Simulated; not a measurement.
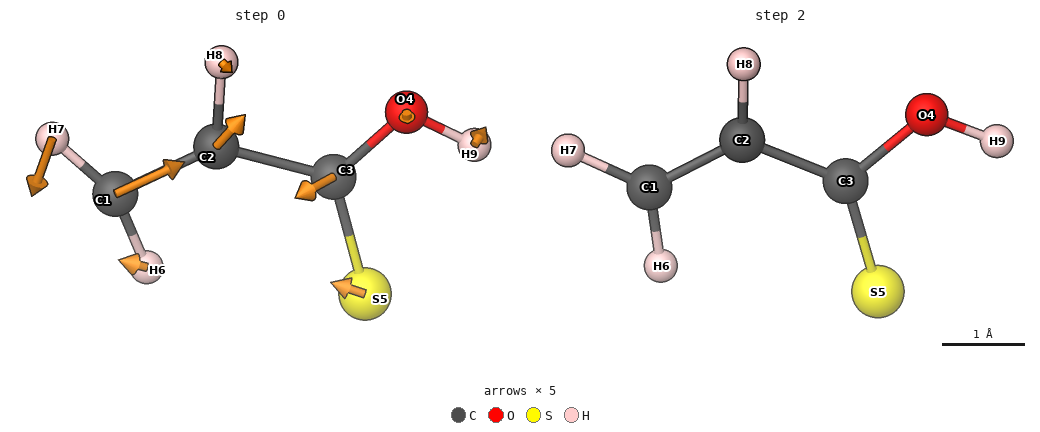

The structure of C3H4OS before (left) and after (right) a relaxation, at one scale. The orange arrows give the displacements, magnified 5 times.

Style: ball-and-stick. Shown at a tilt.

Method: RKS rPW86-PBE-d3bj/aug-pcseg-2.

Input file:
```yaml
crystal:
  periodic: [false, false, false]
  atoms:
    - {symbol: C, position_ang: [1.467109, -0.157962, -0.984173]}
    - {symbol: C, position_ang: [0.412035, -0.502428, -0.155526]}
    - {symbol: C, position_ang: [-0.805108, 0.264394, 0.361213]}
    - {symbol: O, position_ang: [-1.512000, -0.432021, 1.217076]}
    - {symbol: S, position_ang: [-1.022458, 1.902004, 0.097667]}
    - {symbol: H, position_ang: [1.142759, 0.939905, -1.194881]}
    - {symbol: H, position_ang: [2.001484, -1.035019, -1.253350]}
    - {symbol: H, position_ang: [0.346473, -1.635757, 0.309258]}
    - {symbol: H, position_ang: [-2.212345, 0.216422, 1.442801]}
basis:
  gaussian: {orbitals: aug-pcseg-2}
hamiltonian: {xc: {name: rPW86-PBE}, dispersion: d3bj}
relax: {f_tol: 0.0001, max_steps: 3}
output: {forces: true}
```

Launched with:
```bash
dft run in.yaml --threads 2 --pin off --events-out ev --progress --plain --max-ram 4352MiB
```

Describe what moved and what it gained.

Answer. The relaxation stopped without meeting its thresholds, so the last structure isn't shown to be converged. The input was poor on purpose: steps. The atom that moves furthest after the best rigid fit is C1 (0.20 Å). By element the largest moves are C 0.20 Å, H 0.18 Å, S 0.09 Å, O 0.04 Å. Among the contacts that change: C2–C3 1.529 → 1.409 Å, C2–H8 1.227 → 1.108 Å, C1–C2 1.385 → 1.325 Å, C1–H7 1.062 → 1.118 Å. Bond angles that change, for instance: H6–C1–H7 150.9° → 124.6°, C2–C1–H6 97.5° → 114.1°, C2–C1–H7 109.2° → 121.4°. The energy falls by 1.156 eV in 2 geometry steps. Largest force component: 5.2 eV/Å at the start, 1.9 eV/Å at the end.

The run behind this (9 atoms in its input) lasted 59 s of wall time on 2 threads of Arm Neoverse V2. The host was shared, and the program was a development build.
